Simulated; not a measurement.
# Band structure of IrCl₃ monolayer

IrCl₃ monolayer; a = 6.065 Å in the plane. These bands were taken from a PBE calculation by the program (a plane-wave cutoff of 420 eV and 12 × 12 × 1 k-points). Zero is the top of the valence band.

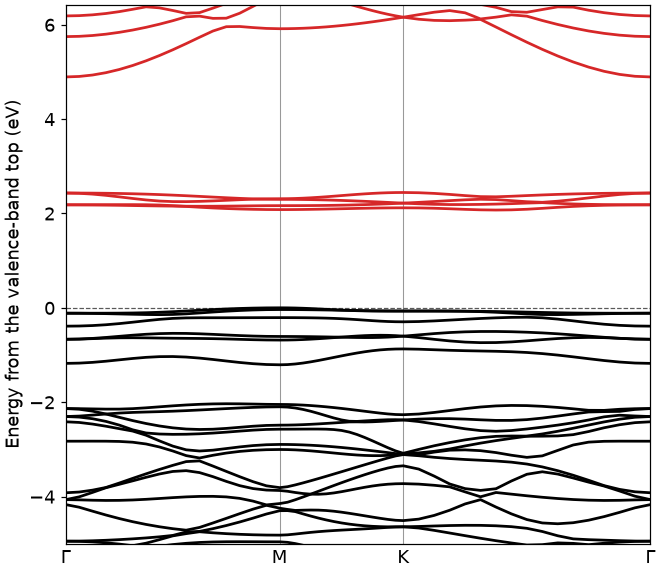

**Where on the path does the valence band peak?** At M.

**Where is the bottom of the conduction band?** Between K and Γ (about 37 % of the way from K). Another minimum, at M, lies only 9 meV higher.

**Is the gap on this path direct, and how large is it?** It is indirect, but only by 9 meV: 2.07 eV.

PBE as a rule gives too small a gap, so the measured one is probably larger. Spin–orbit coupling is left out.

Measured cost: 31 s on 4 threads of Intel Xeon Platinum 8488C (Sapphire Rapids), shared host (SCF, bands and DOS, PBE-D3(BJ), IrCl3, 8 atoms, k-mesh 12×12×1, cutoff 420 eV).
